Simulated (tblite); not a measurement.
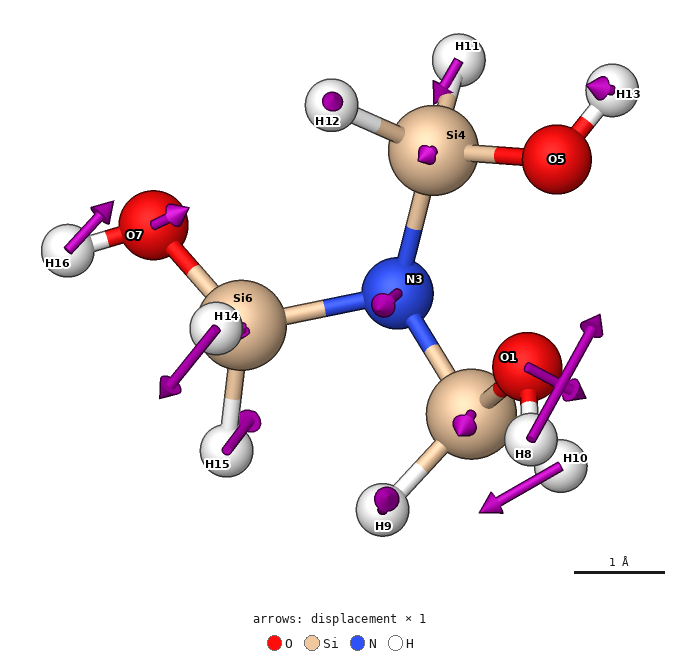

A relaxation of Si₃NH₉O₃. The starting structure is drawn; purple arrows show the displacements, at their true length. The two geometries are superimposed by the best rigid fit.

The picture is a ball-and-stick view, seen at a tilt.

These are results of GFN2-xTB geometry optimisation, gas phase (tblite), not measurements. 

### Atoms of which element are displaced furthest, and by how much?

Hydrogen: up to 1.91 Å, against 0.89 Å for oxygen.

### Describe the change and its energy.

The atom that moves furthest after the best rigid fit is an H atom (1.91 Å). By element the largest moves are H 1.91 Å, O 0.89 Å, N 0.82 Å, Si 0.50 Å. Near-neighbour distances that change, for instance: O–Si 1.695 → 1.612 Å, O–Si 1.703 → 1.625 Å, O–Si 1.724 → 1.647 Å, N–Si 1.783 → 1.724 Å. Among the angles between lasting bonds that change: Si–N–Si 111.8° → 127.6°, Si–N–Si 104.6° → 115.6°, Si–O–H 108.9° → 119.3°. Among other motions, groups turn about O–Si by about 150°, O–Si by about 45°. After 256 geometry steps the energy has fallen by 156.9 kJ/mol. Cost: 3.5 s on 1 thread of Arm Neoverse N1 (shared host).
